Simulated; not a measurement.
**Simulated STM of Mo(111)**

Wanted: filled- and empty-state images of Mo(111).

Main program and level: unnamed code; plane-wave DFT, r2SCAN, built-in PAW, in the first sound run; inputs show where later runs differ.

### 1. Set-up

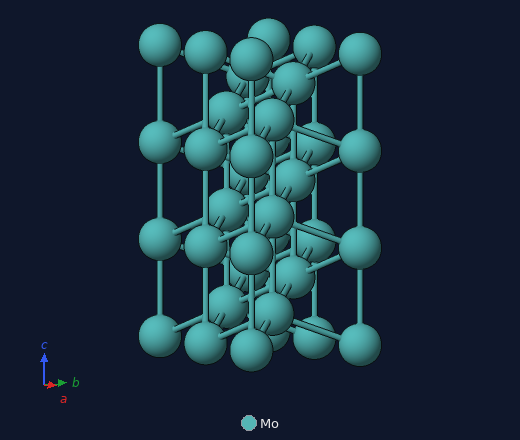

The cell as given, from the side, with the c axis up (molybdenum teal). 2×1×1 cells are drawn. Some periodic images of atoms are drawn too.

The cell holds 10 atoms: 10 Mo. Cell: a = 4.455 Å, b = 4.455 Å, c = 25.184 Å, α = 90.0°, β = 90.0°, γ = 120.0°. Vacuum lies along c.

### 2. Relaxation

The structure is relaxed first, because levels and dipoles at a surface follow the positions of the outer atoms.

Contents of input.yaml:

```yaml
crystal:
  lattice:
    - [4.45477272, 0.0, 0.0]
    - [-2.22738636, 3.85794634, 0.0]
    - [0.0, 0.0, 25.1839400658]
  atoms:
    - { symbol: Mo, position: [0.0, 0.0, 0.3375166863] }
    - { symbol: Mo, position: [0.66666667, 0.33333333, 0.3736240894] }
    - { symbol: Mo, position: [0.33333333, 0.66666667, 0.4097314924] }
    - { symbol: Mo, position: [0.0, 0.0, 0.4458388954] }
    - { symbol: Mo, position: [0.66666667, 0.33333333, 0.4819462985] }
    - { symbol: Mo, position: [0.33333333, 0.66666667, 0.5180537015] }
    - { symbol: Mo, position: [0.0, 0.0, 0.5541611046] }
    - { symbol: Mo, position: [0.66666667, 0.33333333, 0.5902685076] }
    - { symbol: Mo, position: [0.33333333, 0.66666667, 0.6263759106] }
    - { symbol: Mo, position: [0.0, 0.0, 0.6624833137] }
kpoints:
  mp_grid: { grid: [7, 7, 1] }
hamiltonian:
  xc: r2scan
scf:
  occupations: { method: fermi_dirac, width: 0.1 }
  convergence: { dr2_threshold: 1.0e-08 }
efield:
  axis: 3
  dipole_correction: true
  ramp_position: 0.97
  ramp_width: 0.06
relax:
  f_tol: 0.015
  max_steps: 90
  constraints: [{ sites: [0, 1, 2] }]
output:
  write_potential: true
  write_density: true
  volumetric_format: npy
```

On the command line:

```
$ dft run input.yaml --threads 4 --pin off --max-ram 6144MiB --backend cpu --events-out ev --progress --plain --runs-dir out
```

Numbers of over 12 decimals in the logs are rounded to 6 here.

What it wrote:

```text
Engine: dft, x86_64-unknown-linux-gnu
Pseudopotentials: kind: paw
Pseudopotential: Mo, paw, valence charge 14, recommended cutoff 500 eV (meta_gga), Mo.paw
Functional definition: r2SCAN
  parameter k0 = 0.174
  parameter k1 = 0.065
  parameter a1 = 4.9479
  exchange = r2scan_x(k0 = k0, k1 = k1, a1 = a1)
  correlation = r2scan_c
Crystal: 10 atoms, lattice volume = 432.818 Å³
Basis set: ecut = 500 eV, 10981 PW (Γ), exchange–correlation on 144×144×768 points (64 copies of the dense FFT grid, shifted against one another)
Bands: 84, of which v1, the nominal top of the filled ones, is band 70 counted from 1 (69 counted from 0)
Symmetry: 6 space group operations
k-points: 8 of 49 (time reversal used)
Non-local potential: Mo, projectors of the file, l = 0: 3, l = 1: 2, l = 2: 2, l = 3: 1
PAW form: soft (Blöchl's): semilocal exchange-correlation on the pseudo side does not see the compensation charge
PAW frozen core: Mo, regenerated for the run's functional (the file was generated under x = pbe(κ = 0.804, μ = 0.219515), c = pbe(β = 0.066725))
PAW one-centre angular grid: Mo, 590 points (default); XC on 160 Gauss nodes
Initial density: superposition of atomic densities (neutral atoms: chi_scale 0, normalization atom), corrected by the library's trained network
Initial wavefunctions: pseudopotential atomic-orbital guess
Functional: x = r2scan, c = r2scan; τ floored in thin density (d = 2e-4 eV/Å³)
SCF iter   1: F=—  HF=-49668.278225 eV  |F-HF|=—  |Δ(HF+E_count)|=         —  Δρ=8.16e-3  dr2=8.81e-1  dr2_τ=2.05e-1  ethr=1.77e-3  p=0.000 e·Å  D=2.44e-13 V/Å  ΔV_dip=-0.00 eV  dr2_dipole=1.64e-7  V_vac-E_F(+/−)=3.65/3.65 eV  ⟨swp⟩=9.5  Hψ=3313  notcnv=0
efield: sawtooth ramp at fractional position 0.9700 (set: `efield.ramp_position`, or a place that a band, a saddle search or an elastic batch's reference lends), width 0.0600; the density the first Hamiltonian is built on has a dipole p = 0.000 e·Å; the dipole correction subtracts the counter field D = 2.44e-13 V/Å, which shifts the + side's vacuum level by -0.00 eV against the − side's; the planar-averaged density in the ramp window peaks in size at 4.7e-6 e/Å³
preconditioner: auto → LDOS  [metal: Δε(μ)=0.042 eV  Ē_g=3.881 eV  σ=0.100 eV  W_gap=0.10  n_scr=96 (ndim 8)  ℏωp=13.8 eV  f_vac=0.552  D(μ)=10.00/eV (n_scr^D=70)  β→1.0]
SCF iter   2: F=—  HF=-49668.304607 eV  |F-HF|=—  |Δ(HF+E_count)|=   2.64e-2  Δρ=5.06e-3  dr2=2.10e-1  dr2_τ=4.04e-2  ethr=6.29e-4  p=-0.000 e·Å  D=-1.51e-5 V/Å  ΔV_dip=0.00 eV  dr2_dipole=1.68e-8  V_vac-E_F(+/−)=3.66/3.66 eV  ⟨swp⟩=2.5  Hψ=1080  notcnv=0
SCF iter   3: F=—  HF=-49668.291564 eV  |F-HF|=—  |Δ(HF+E_count)|=   1.30e-2  Δρ=2.16e-3  dr2=6.53e-2  dr2_τ=7.41e-3  ethr=1.50e-4  p=-0.000 e·Å  D=-8.27e-6 V/Å  ΔV_dip=0.00 eV  dr2_dipole=1.88e-8  V_vac-E_F(+/−)=3.69/3.69 eV  ⟨swp⟩=2.0  Hψ=1006  notcnv=0
SCF iter   4: F=—  HF=-49668.288665 eV  |F-HF|=—  |Δ(HF+E_count)|=   2.90e-3  Δρ=5.07e-4  dr2=4.29e-3  dr2_τ=2.56e-4  ethr=4.67e-5  p=-0.000 e·Å  D=-5.75e-6 V/Å  ΔV_dip=0.00 eV  dr2_dipole=2.78e-9  V_vac-E_F(+/−)=3.72/3.72 eV  ⟨swp⟩=2.0  Hψ=841  notcnv=0
SCF iter   5: F=—  HF=-49668.288583 eV  |F-HF|=—  |Δ(HF+E_count)|=   8.24e-5  Δρ=1.41e-4  dr2=5.32e-4  dr2_τ=1.13e-5  ethr=3.06e-6  p=-0.000 e·Å  D=-3.47e-6 V/Å  ΔV_dip=0.00 eV  dr2_dipole=7.30e-11  V_vac-E_F(+/−)=3.74/3.74 eV  ⟨swp⟩=2.0  Hψ=892  notcnv=0
SCF iter   6: F=—  HF=-49668.288602 eV  |F-HF|=—  |Δ(HF+E_count)|=   1.92e-5  Δρ=5.22e-5  dr2=3.05e-5  dr2_τ=2.73e-6  ethr=3.80e-7  p=-0.000 e·Å  D=-1.77e-6 V/Å  ΔV_dip=0.00 eV  dr2_dipole=5.11e-11  V_vac-E_F(+/−)=3.76/3.76 eV  ⟨swp⟩=2.0  Hψ=910  notcnv=0
SCF iter   7: F=—  HF=-49668.288622 eV  |F-HF|=—  |Δ(HF+E_count)|=   1.96e-5  Δρ=1.99e-5  dr2=7.39e-6  dr2_τ=2.37e-7  ethr=2.18e-8  p=-0.000 e·Å  D=-8.18e-7 V/Å  ΔV_dip=0.00 eV  dr2_dipole=6.27e-12  V_vac-E_F(+/−)=3.77/3.77 eV  ⟨swp⟩=3.5  Hψ=1355  notcnv=0
SCF iter   8: F=—  HF=-49668.288691 eV  |F-HF|=—  |Δ(HF+E_count)|=   6.94e-5  Δρ=1.15e-5  dr2=1.08e-6  dr2_τ=1.31e-7  ethr=5.28e-9  p=-0.000 e·Å  D=-1.85e-7 V/Å  ΔV_dip=0.00 eV  dr2_dipole=2.18e-13  V_vac-E_F(+/−)=3.77/3.77 eV  ⟨swp⟩=2.6  Hψ=951  notcnv=0
SCF iter   9: F=—  HF=-49668.288691 eV  |F-HF|=—  |Δ(HF+E_count)|=   2.16e-7  Δρ=4.26e-6  dr2=1.52e-7  dr2_τ=1.28e-8  ethr=7.73e-10  p=-0.000 e·Å  D=-4.57e-8 V/Å  ΔV_dip=0.00 eV  dr2_dipole=3.45e-13  V_vac-E_F(+/−)=3.78/3.78 eV  ⟨swp⟩=3.1  Hψ=1370  notcnv=0
SCF iter  10: F=—  HF=-49668.288691 eV  |F-HF|=—  |Δ(HF+E_count)|=   6.77e-8  Δρ=1.63e-6  dr2=2.55e-8  dr2_τ=4.08e-9  ethr=1.08e-10  p=-0.000 e·Å  D=-1.02e-8 V/Å  ΔV_dip=0.00 eV  dr2_dipole=9.54e-14  V_vac-E_F(+/−)=3.78/3.78 eV  ⟨swp⟩=2.9  Hψ=1208  notcnv=0
SCF iter  11: F=-49668.288691 eV  HF=-49668.288691 eV  |F-HF|=4.37e-10  |Δ(HF+E_count)|=   5.56e-9  Δρ=7.24e-7  dr2=4.70e-9  dr2_τ=4.34e-10  ethr=7.14e-12  p=-0.000 e·Å  D=-6.02e-10 V/Å  ΔV_dip=0.00 eV  dr2_dipole=5.38e-14  V_vac-E_F(+/−)=3.78/3.78 eV  ⟨swp⟩=10.0  Hψ=4563  notcnv=0
SCF 1 converged in 11 iterations: F = -49668.288691 eV  dr2 = 4.70e-9
  greatest PAW one-centre occupation: 0.997 electrons in one spin orbital (limit 2), on the Mo atom at site 9 (counted from 0), in its partial waves of l = 0
relax step   1: F+E_penalty+E_count = -49668.28869149 eV  Δ(F+E_penalty+E_count) = +0.000e0 eV  max|allowed force component| = 2.203e0 eV/Å  Δτ_max = 0.0000 Å  (11 SCF iters, accepted)
Initial density: handed on by an earlier stage of this run
Initial wavefunctions: those handed on with the density
iter 1 solved again at ethr=6.13e-4 eV; its pass at ethr=3.10e-3 eV (dr2=8.59e-1 eV) is discarded
SCF iter   1: F=—  HF=-49667.781911 eV  |F-HF|=—  |Δ(HF+E_count)|=         —  Δρ=1.14e-2  dr2=7.57e-1  dr2_τ=4.91e0  ethr=6.13e-4  p=-0.000 e·Å  D=-1.49e-7 V/Å  ΔV_dip=0.00 eV  dr2_dipole=5.77e-2  V_vac-E_F(+/−)=3.77/3.77 eV  ⟨swp⟩=1.8  Hψ=2342  notcnv=0
efield: sawtooth ramp at fractional position 0.9700 (set: `efield.ramp_position`, or a place that a band, a saddle search or an elastic batch's reference lends), width 0.0600; the density the first Hamiltonian is built on has a dipole p = -0.000 e·Å; the dipole correction subtracts the counter field D = -1.49e-7 V/Å, which shifts the + side's vacuum level by +0.00 eV against the − side's; the planar-averaged density in the ramp window peaks in size at 1.4e-6 e/Å³
preconditioner: auto → LDOS  [metal: Δε(μ)=0.007 eV  Ē_g=3.967 eV  σ=0.100 eV  W_gap=0.02  n_scr=96 (ndim 8)  ℏωp=13.8 eV  f_vac=0.557  D(μ)=9.88/eV (n_scr^D=70)  β→1.0]
[...]
SCF iter   2: F=—  HF=-49668.761472 eV  |F-HF|=—  |Δ(HF+E_count)|=   4.82e-4  Δρ=1.01e-4  dr2=8.63e-5  dr2_τ=1.15e-5  ethr=1.46e-7  p=-0.033 e·Å  D=-1.36e-2 V/Å  ΔV_dip=0.34 eV  dr2_dipole=1.54e-7  V_vac-E_F(+/−)=4.05/3.70 eV  ⟨swp⟩=2.0  Hψ=1343  notcnv=0
SCF iter   3: F=—  HF=-49668.761461 eV  |F-HF|=—  |Δ(HF+E_count)|=   1.09e-5  Δρ=4.26e-5  dr2=1.62e-5  dr2_τ=1.82e-6  ethr=6.17e-8  p=-0.032 e·Å  D=-1.35e-2 V/Å  ΔV_dip=0.34 eV  dr2_dipole=1.60e-7  V_vac-E_F(+/−)=4.04/3.70 eV  ⟨swp⟩=2.0  Hψ=929  notcnv=0
SCF iter   4: F=—  HF=-49668.761456 eV  |F-HF|=—  |Δ(HF+E_count)|=   4.65e-6  Δρ=1.37e-5  dr2=1.74e-6  dr2_τ=4.01e-7  ethr=1.16e-8  p=-0.032 e·Å  D=-1.35e-2 V/Å  ΔV_dip=0.34 eV  dr2_dipole=6.49e-15  V_vac-E_F(+/−)=4.04/3.70 eV  ⟨swp⟩=3.2  Hψ=1122  notcnv=0
SCF iter   5: F=—  HF=-49668.761529 eV  |F-HF|=—  |Δ(HF+E_count)|=   7.32e-5  Δρ=5.16e-6  dr2=2.48e-7  dr2_τ=2.36e-8  ethr=1.24e-9  p=-0.032 e·Å  D=-1.35e-2 V/Å  ΔV_dip=0.34 eV  dr2_dipole=2.26e-9  V_vac-E_F(+/−)=4.04/3.70 eV  ⟨swp⟩=2.2  Hψ=939  notcnv=0
SCF iter   6: F=—  HF=-49668.761529 eV  |F-HF|=—  |Δ(HF+E_count)|=   1.10e-8  Δρ=2.31e-6  dr2=4.82e-8  dr2_τ=5.60e-9  ethr=1.77e-10  p=-0.032 e·Å  D=-1.35e-2 V/Å  ΔV_dip=0.34 eV  dr2_dipole=1.87e-9  V_vac-E_F(+/−)=4.04/3.70 eV  ⟨swp⟩=2.0  Hψ=917  notcnv=0
SCF iter   7: F=—  HF=-49668.761529 eV  |F-HF|=—  |Δ(HF+E_count)|=   6.96e-9  Δρ=9.99e-7  dr2=1.36e-8  dr2_τ=9.92e-10  ethr=7.14e-12  p=-0.032 e·Å  D=-1.35e-2 V/Å  ΔV_dip=0.34 eV  dr2_dipole=6.04e-10  V_vac-E_F(+/−)=4.04/3.70 eV  ⟨swp⟩=10.2  Hψ=4749  notcnv=0
SCF iter   8: F=-49668.761529 eV  HF=-49668.761529 eV  |F-HF|=6.18e-10  |Δ(HF+E_count)|=   3.86e-9  Δρ=3.12e-7  dr2=1.16e-9  dr2_τ=1.62e-10  ethr=7.14e-12  p=-0.032 e·Å  D=-1.35e-2 V/Å  ΔV_dip=0.34 eV  dr2_dipole=3.69e-11  V_vac-E_F(+/−)=4.04/3.70 eV  ⟨swp⟩=9.6  Hψ=4297  notcnv=0
SCF 7 converged in 8 iterations: F = -49668.761529 eV  dr2 = 1.16e-9
relax step   7: F+E_penalty+E_count = -49668.76152922 eV  Δ(F+E_penalty+E_count) = -2.552e-5 eV  max|allowed force component| = 4.294e-3 eV/Å  Δτ_max = 0.0020 Å  (8 SCF iters, accepted)
NSCF: frozen V_eff on 8 k-points
the band table was solved once a step of the walk had ended and its energy, with any forces and stress, was formed, with the checks that follow a solve (2981 applications of the Hamiltonian). They found nothing against the state; the energy, forces and stress were not computed again (output.eigenvalues in the input reference)
iter 1 solved again at ethr=1.00e-12 eV; its pass at ethr=3.10e-3 eV (dr2=1.18e-9 eV) is discarded
SCF iter   1: F=—  HF=-49668.761529 eV  |F-HF|=—  |Δ(HF+E_count)|=         —  Δρ=3.12e-7  dr2=1.16e-9  dr2_τ=1.62e-10  ethr=1.00e-12  p=-0.032 e·Å  D=-1.35e-2 V/Å  ΔV_dip=0.34 eV  dr2_dipole=3.69e-11  V_vac-E_F(+/−)=4.04/3.70 eV  ⟨swp⟩=2.0  Hψ=3273  notcnv=0
efield: sawtooth ramp at fractional position 0.9700 (kept from the solve that this one continues, or follows in the run), width 0.0600; the density the first Hamiltonian is built on has a dipole p = -0.032 e·Å; the dipole correction subtracts the counter field D = -1.35e-2 V/Å, which shifts the + side's vacuum level by +0.34 eV against the − side's; the planar-averaged density in the ramp window peaks in size at 1.5e-6 e/Å³
preconditioner: auto → LDOS  [metal: Δε(μ)=0.040 eV  Ē_g=4.031 eV  σ=0.100 eV  W_gap=0.10  n_scr=96 (ndim 8)  ℏωp=13.8 eV  f_vac=0.561  D(μ)=8.73/eV (n_scr^D=68)  β→1.0]
SCF iter   2: F=-49668.761529 eV  HF=-49668.761529 eV  |F-HF|=8.59e-10  |Δ(HF+E_count)|=  2.18e-10  Δρ=3.37e-7  dr2=1.29e-9  dr2_τ=1.30e-10  ethr=1.00e-12  p=-0.032 e·Å  D=-1.35e-2 V/Å  ΔV_dip=0.34 eV  dr2_dipole=2.24e-11  V_vac-E_F(+/−)=4.04/3.70 eV  ⟨swp⟩=9.1  Hψ=4034  notcnv=0
SCF 8 converged in 2 iterations: F = -49668.761529 eV  dr2 = 1.29e-9
NSCF: frozen V_eff on 8 k-points
the band table was solved once a step of the walk had ended and its energy, with any forces and stress, was formed, with the checks that follow a solve (2966 applications of the Hamiltonian). They found nothing against the state; the energy, forces and stress were not computed again (output.eigenvalues in the input reference)
WARN: The output density's exchange-correlation potential varies sharply where the density is thin. Do not read a vacuum level from v_tot or v_xc, or from such a field of the output density. On a cell that repeats whose density bears no net charge and no dipole along the vacuum's axis use v_es (v_loc + v_h of the components); under efield.dipole_correction with no amplitude use v_es + v_field, which holds any externa [...]
SCF converged after 2 iterations
Free energy (F): -49668.761529 eV
Harris-Foulkes:  -49668.761529 eV  (|F-HF|=8.59e-10)
Internal energy: -49668.474640 eV  (E = F + TS)
E sigma→0 (E₀):  -49668.618085 eV
Entropy (-TS):   -0.286889 eV (-28.689 meV/atom)
Fermi energy:    5.167632 eV
Dipole field:    D = -0.013499 V/Å  (p = -0.032287 e·Å, saw-weighted, corrected)
Work function:   Φ+ = 4.0428 eV   Φ− = 3.7028 eV
Levels:          The Fermi level and band energies are counted from a zero that moves with the ramp; work functions are not
--- Per-component energies (eV) ---
  E_band       = -2873.164667
  E_kinetic    = 4392.141363
  E_local      = -188294.441969  (includes V_loc(G=0)·N_el)
  E_nonlocal   = 1432.120476
  E_hartree    = 91713.282481
  E_xc         = -1776.230577
  E_vxc        = -2551.006138  (∫ρ·V_xc dr)
  E_paw        = -32174.414745  (= ΣΔE_a)
  E_vpaw       = -1448.582232  (= ΣTr[D̂ρ^β])
  E_aug_tail   = 0.000034  (compensation charges beyond the density's cutoff)
  E_vtau       = 170.173026  (kinetic-family band-sum trace: ∫τ·v_τ [+ j·A + Jᵃ·Aᵃ] dr)
  E_efield     = 0.000218  (sawtooth field / dipole correction)
  E_vefield    = -0.137906  (∫n·V_field dr)
  E_ewald      = 75041.280115
  E_core_change = -2.212037  (= ΣΔE_core)
  E_smearing   = -0.286889  (= −TS)
  E_closure    = -0.000000  (closes the sum)
  Σ components = -49668.761529   (vs F -49668.761529, Δ=0.00e0)
--- Forces (eV/Å), atoms counted from 1 ---
  atom   1  Mo     0.00000000     0.00000000     2.04680268
  atom   2  Mo    -0.00000000     0.00000000    -0.50606554
  atom   3  Mo    -0.00000000    -0.00000000    -1.54109845
  atom   4  Mo     0.00000000    -0.00000000     0.00429907
  atom   5  Mo    -0.00000000     0.00000000    -0.00318969
  atom   6  Mo    -0.00000000     0.00000000     0.00334181
  atom   7  Mo     0.00000000    -0.00000000    -0.00363630
  atom   8  Mo    -0.00000000     0.00000000     0.00079227
  atom   9  Mo    -0.00000000     0.00000000     0.00179521
  atom  10  Mo     0.00000000    -0.00000000    -0.00304066
  max |Σ_I F_I| component: 3.99e-7 eV/Å
--- Band table (eV; the first three rows and the last of 8) ---
  k-point 0: bands = [... 66 lower, 3.8014, 3.9082, 3.9082, 4.5423, 5.3291, 6.0871, 6.5083, 6.5083, ... 10 higher]
  k-point 1: bands = [... 66 lower, 4.1092, 4.1136, 4.3958, 4.6885, 5.3415, 6.1200, 6.1550, 6.3412, ... 10 higher]
  k-point 2: bands = [... 66 lower, 4.5882, 4.6163, 4.8901, 5.1233, 5.3496, 5.4775, 5.8404, 6.0402, ... 10 higher]
  k-point 7: bands = [... 66 lower, 4.3634, 4.5309, 4.7894, 4.9332, 5.0538, 5.4711, 5.5714, 5.9266, ... 10 higher]
--- Relaxed structure (7 steps of the walk, 7 accepted, 0 SCFs on fresh bases) ---
  F+E_penalty+E_count = -49668.76152922 eV   max|allowed force component| = 4.294e-3 eV/Å
  atoms:
    - { symbol: Mo, position: [0.0, 0.0, 0.337517] }
    - { symbol: Mo, position: [0.666667, 0.333333, 0.373624] }
    - { symbol: Mo, position: [0.333333, 0.666667, 0.409731] }
    - { symbol: Mo, position: [-3.4303475048133165e-18, 0, 0.440373] }
    - { symbol: Mo, position: [0.666667, 0.333333, 0.478204] }
    - { symbol: Mo, position: [0.333333, 0.666667, 0.517180] }
    - { symbol: Mo, position: [-1.5231918538931005e-18, 0, 0.551734] }
    - { symbol: Mo, position: [0.666667, 0.333333, 0.592359] }
    - { symbol: Mo, position: [0.333333, 0.666667, 0.620993] }
    - { symbol: Mo, position: [-8.326589292583756e-18, 0, 0.649217] }
```

It took 90 s on 4 threads of Intel Xeon Platinum 8488C (Sapphire Rapids), shared host; peak memory 2 GiB; 5.6 min of CPU time.

The steps of the relaxation:

```csv
step,energy less that of the first step (eV),largest force component (eV/Å)
1,0.0000,2.2029
2,-0.3823,0.6076
3,-0.4541,0.2517
4,-0.4719,0.0721
5,-0.4727,0.0352
6,-0.4728,0.0158
7,-0.4728,0.0043
```

Forces are held to the 6 operations that the run works with; a distortion that breaks them can't arise in this run.

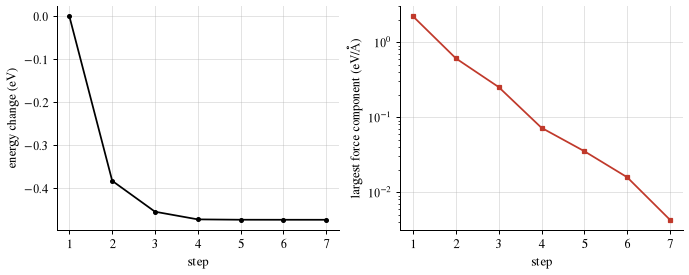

Energy and largest force along the relaxation.

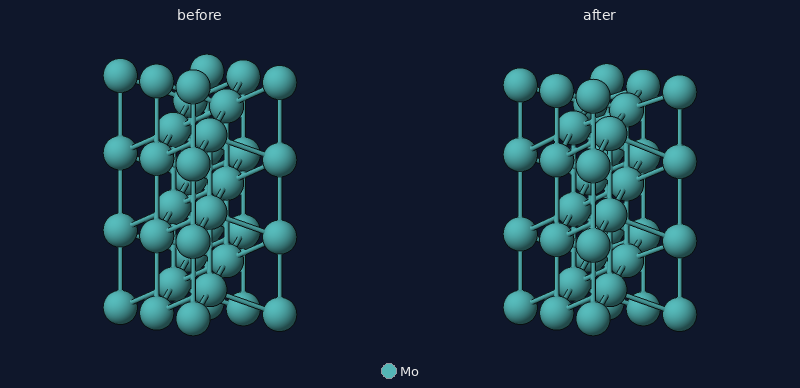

Before and after, at one scale.

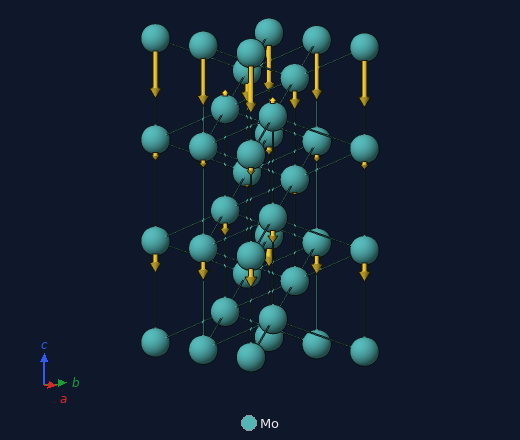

Displacements in the relaxation, exaggerated; the longest in the cell stands for 0.33 Å. 2×1×1 cells are drawn. Some periodic images of atoms are drawn too.

The atoms that moved most (Å):

```csv
atom,dx,dy,dz,length
Mo10,0.000,0.000,-0.334,0.334
Mo4,0.000,0.000,-0.138,0.138
Mo9,0.000,0.000,-0.136,0.136
Mo5,0.000,0.000,-0.094,0.094
Mo7,0.000,0.000,-0.061,0.061
Mo8,0.000,0.000,0.053,0.053
Mo6,0.000,0.000,-0.022,0.022
```

This step gave:

```
energy at zero smearing        : -49668.6181 eV
work function, upper face      : 4.043 eV
work function, lower face      : 3.703 eV
dipole along the normal        : -0.03229 e·Å
step between the vacuum levels : 0.3399 eV
```

The relaxation took 7 steps and lowered the energy by 0.47 eV; the largest force on the free atoms ends at 0.0043 eV/Å.

The work function of the upper face is 4.04 eV.

[end of part 1 of 3]

[Logs are printed without paths, hosts, clocks, repeated set-up lines and the standing remarks that a program may print on its own settings, such as how far it seeks lower states.]

[Hosts, paths, dates, database ids (printed as entryN), source tags and the programs' standing remarks are cut or masked in the printed files.]
